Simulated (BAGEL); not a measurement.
# C3H4FO− (SMILES C/C([O-])=C\F) at PBE0/cc-pVDZ (density fitting with qzvpp-jkfit)

Aim: the energy change on altering one bond length of C3H4FO− at PBE0/cc-pVDZ (density fitting with qzvpp-jkfit), from 2 runs. 

The calculation is run with BAGEL 1.2.2.

## 1. The system as given

C3H4FO− has 9 atoms, charge -1, and is taken as a singlet. SMILES: `C/C([O-])=C\F`. Geometry: relaxed at GFN2-xTB.

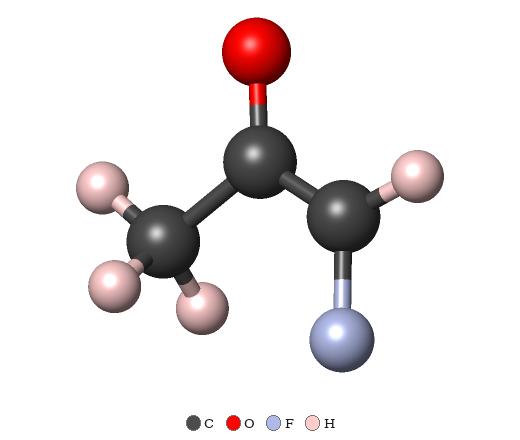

Viewed from a chosen angle; carbon dark grey, oxygen red, fluorine light blue, hydrogen pink.

## 2. A single-point energy at PBE0/cc-pVDZ (density fitting with qzvpp-jkfit)

job.json

```json
{ "bagel": [

{
  "title": "molecule",
  "basis": "cc-pvdz.json",
  "df_basis": "qzvpp-jkfit",
  "angstrom": true,
  "geometry": [
    { "atom": "C", "xyz": [      -0.010330,      -0.822360,      -0.765880 ] },
    { "atom": "C", "xyz": [       0.501460,      -0.012510,       0.445050 ] },
    { "atom": "O", "xyz": [       1.549860,      -0.398710,       1.043670 ] },
    { "atom": "C", "xyz": [      -0.224780,       1.076820,       0.786950 ] },
    { "atom": "F", "xyz": [      -1.385140,       1.449610,       0.073730 ] },
    { "atom": "H", "xyz": [      -1.025060,      -1.178630,      -0.585270 ] },
    { "atom": "H", "xyz": [       0.645600,      -1.675650,      -0.931410 ] },
    { "atom": "H", "xyz": [      -0.022980,      -0.200420,      -1.661720 ] },
    { "atom": "H", "xyz": [      -0.028630,       1.761850,       1.594890 ] }
  ]
},

{ "title": "ks", "xc_func": "pbe0", "charge": -1 },

{ "title": "print", "file": "orbitals.molden", "orbitals": true }

]}
```

The basis set cc-pVDZ is read from a file made from the Basis Set Exchange's data (not shown).

Started as:

```
$ BAGEL_NUM_THREADS=1 BAGEL job.json > job.out
```

What it wrote:

```text
* using 1 threads per process

  ===============================================================
  ===============================================================

  *** Geometry ***

  { "atom" : "C", "xyz" : [     -0.019521,     -1.554035,     -1.447303 ] },
  { "atom" : "C", "xyz" : [      0.947622,     -0.023640,      0.841023 ] },
  { "atom" : "O", "xyz" : [      2.928811,     -0.753453,      1.972250 ] },
  { "atom" : "C", "xyz" : [     -0.424773,      2.034895,      1.487120 ] },
  { "atom" : "F", "xyz" : [     -2.617535,      2.739366,      0.139330 ] },
  { "atom" : "H", "xyz" : [     -1.937083,     -2.227288,     -1.106000 ] },
  { "atom" : "H", "xyz" : [      1.220007,     -3.166520,     -1.760110 ] },
  { "atom" : "H", "xyz" : [     -0.043426,     -0.378739,     -3.140196 ] },
  { "atom" : "H", "xyz" : [     -0.054103,      3.329414,      3.013905 ] },

  Number of auxiliary basis functions:      451

  Since a DF basis is specified, we compute 2- and 3-index integrals:
    o Being stored without compression. Storage requirement is 0.029 GB

  Number of basis functions:       90
  Number of electrons      :       39

    * METHOD: MOLECULE                             0.22

  *** Kohn-Sham DFT ***

    * Removing 17098 points whose weight is below 1.00e-10
    * Grid points: 117056

  === Nuclear Repulsion ===
   164.4126459913

       - DIIS with orbital gradients will be used.

  === KS iteration (pbe0 / cc-pvdz.json) ===
      0       -250.53355244          0.10509975           0.35
      1       -174.25888015          0.15693741           0.33
      2       -213.18593923          0.13772287           0.33
      3       -279.69106155          0.09805885           0.32
      4       -289.32926195          0.05685228           0.33
      5       -284.80275406          0.09119513           0.33
      6       -291.12618273          0.02283042           0.34
      7       -291.14616811          0.02039724           0.35
      8       -291.26352322          0.01854819           0.34
      9       -291.45379653          0.00466356           0.34
     10       -291.46629735          0.00088373           0.33
     11       -291.46683283          0.00013613           0.34
     12       -291.46682652          0.00015475           0.33
     13       -291.46684453          0.00004801           0.34
     14       -291.46684631          0.00001388           0.34
     15       -291.46684647          0.00000358           0.34
     16       -291.46684647          0.00000368           0.34
     17       -291.46684648          0.00000056           0.34
     18       -291.46684648          0.00000010           0.34
     19       -291.46684648          0.00000005           0.35
     20       -291.46684648          0.00000003           0.35
     21       -291.46684648          0.00000001           0.35
     22       -291.46684648          0.00000000           0.35
    * SCF iteration converged.

    * Permanent dipole moment:
           (    0.870954,    -0.071537,     0.728688) a.u.

    * METHOD: KS                                   8.52

    * METHOD: PRINT                                0.02

  ===============================================================
```

Wall time 9 s (1 thread of Arm Neoverse V1, shared host); peak memory 0.48 GiB.

## 3. The distorted shape

dft.json

```json
{ "bagel": [

{
  "title": "molecule",
  "basis": "cc-pvdz.json",
  "df_basis": "qzvpp-jkfit",
  "angstrom": "true",
  "geometry": [
    { "atom": "C", "xyz": [   -0.324856,   -0.706498,   -0.945470 ] },
    { "atom": "C", "xyz": [    0.186934,    0.103352,    0.265460 ] },
    { "atom": "O", "xyz": [    1.549860,   -0.398710,    1.043670 ] },
    { "atom": "C", "xyz": [   -0.539306,    1.192682,    0.607360 ] },
    { "atom": "F", "xyz": [   -1.699666,    1.565472,   -0.105860 ] },
    { "atom": "H", "xyz": [   -1.339586,   -1.062768,   -0.764860 ] },
    { "atom": "H", "xyz": [    0.331074,   -1.559788,   -1.111000 ] },
    { "atom": "H", "xyz": [   -0.337506,   -0.084558,   -1.841310 ] },
    { "atom": "H", "xyz": [   -0.343156,    1.877712,    1.415300 ] }
  ]
},
{
  "title": "ks",
  "xc_func": "pbe0",
  "charge": -1
},
{
  "title": "print",
  "file": "orbitals.molden",
  "orbitals": "true"
}

]}
```

The basis set cc-pVDZ is read from a file made from the Basis Set Exchange's data (not shown).

Started as:

```
$ BAGEL_NUM_THREADS=1 BAGEL dft.json > dft.out
```

What it wrote:

```text
* using 1 threads per process

  ===============================================================
  ===============================================================

  *** Geometry ***

  { "atom" : "C", "xyz" : [     -0.613889,     -1.335088,     -1.786679 ] },
  { "atom" : "C", "xyz" : [      0.353254,      0.195307,      0.501647 ] },
  { "atom" : "O", "xyz" : [      2.928811,     -0.753453,      1.972250 ] },
  { "atom" : "C", "xyz" : [     -1.019141,      2.253842,      1.147744 ] },
  { "atom" : "F", "xyz" : [     -3.211903,      2.958313,     -0.200046 ] },
  { "atom" : "H", "xyz" : [     -2.531451,     -2.008340,     -1.445376 ] },
  { "atom" : "H", "xyz" : [      0.625639,     -2.947572,     -2.099486 ] },
  { "atom" : "H", "xyz" : [     -0.637794,     -0.159791,     -3.479572 ] },
  { "atom" : "H", "xyz" : [     -0.648471,      3.548361,      2.674529 ] },

  Number of auxiliary basis functions:      451

  Since a DF basis is specified, we compute 2- and 3-index integrals:
    o Being stored without compression. Storage requirement is 0.029 GB

  Number of basis functions:       90
  Number of electrons      :       39

    * METHOD: MOLECULE                             0.22

  *** Kohn-Sham DFT ***

    * Removing 16540 points whose weight is below 1.00e-10
    * Grid points: 117614

  === Nuclear Repulsion ===
   155.6656379947

       - DIIS with orbital gradients will be used.

  === KS iteration (pbe0 / cc-pvdz.json) ===
      0       -253.62970447          0.10133442           0.37
      1       -175.93228709          0.15237190           0.36
      2       -210.19435836          0.13802022           0.36
      3       -277.69855480          0.10396233           0.36
      4       -289.58060951          0.04921648           0.36
      5       -287.30569889          0.07859602           0.36
      6       -291.13740758          0.01902146           0.35
      7       -291.24023854          0.01402389           0.35
      8       -291.29031121          0.01300895           0.35
      9       -291.38928366          0.00249741           0.36
     10       -291.39224364          0.00105911           0.35
     11       -291.39254651          0.00078096           0.35
     12       -291.39304675          0.00009319           0.35
     13       -291.39305265          0.00004007           0.35
     14       -291.39305360          0.00001516           0.35
     15       -291.39305375          0.00000604           0.36
     16       -291.39305378          0.00000215           0.35
     17       -291.39305378          0.00000222           0.36
     18       -291.39305378          0.00000014           0.35
     19       -291.39305378          0.00000009           0.34
     20       -291.39305378          0.00000003           0.34
     21       -291.39305378          0.00000002           0.35
     22       -291.39305378          0.00000001           0.36
    * SCF iteration converged.

    * Permanent dipole moment:
           (    1.558479,    -0.469775,     0.987522) a.u.

    * METHOD: KS                                   8.91

    * METHOD: PRINT                                0.02

  ===============================================================
```

Run time: 9.3 s. Hardware: 1 thread of Arm Neoverse V1, shared host; peak memory 0.48 GiB.

## 4. Outcome

Level: PBE0/cc-pVDZ (density fitting with qzvpp-jkfit).

```
                                                              quantity          value
                                             first shape: total energy  -291.46685 Eh
                                              first shape: HOMO energy        1.20 eV
                                              first shape: LUMO energy        7.12 eV
    first shape: HOMO–LUMO gap (to an unbound level, set by the basis)        5.92 eV
                                         distorted shape: total energy  -291.39305 Eh
                                          distorted shape: HOMO energy        0.90 eV
                                          distorted shape: LUMO energy        6.61 eV
distorted shape: HOMO–LUMO gap (to an unbound level, set by the basis)        5.71 eV
     energy change with the C2–O3 bond stretched from 1.268 to 1.648 Å       2.008 eV
```

In words: With the C2–O3 bond stretched from 1.268 to 1.648 Å the energy rises by 2.01 eV (194 kJ/mol). The first shape isn't relaxed at this level, so the change isn't measured from a minimum. The HOMO (first shape) lies at positive energy, 1.20 eV, from the functional's self-interaction, a short basis or an electron that isn't bound; only total energies against the neutral tell. The HOMO (distorted shape) lies at positive energy, 0.90 eV, from the functional's self-interaction, a short basis or an electron that isn't bound; only total energies against the neutral tell.
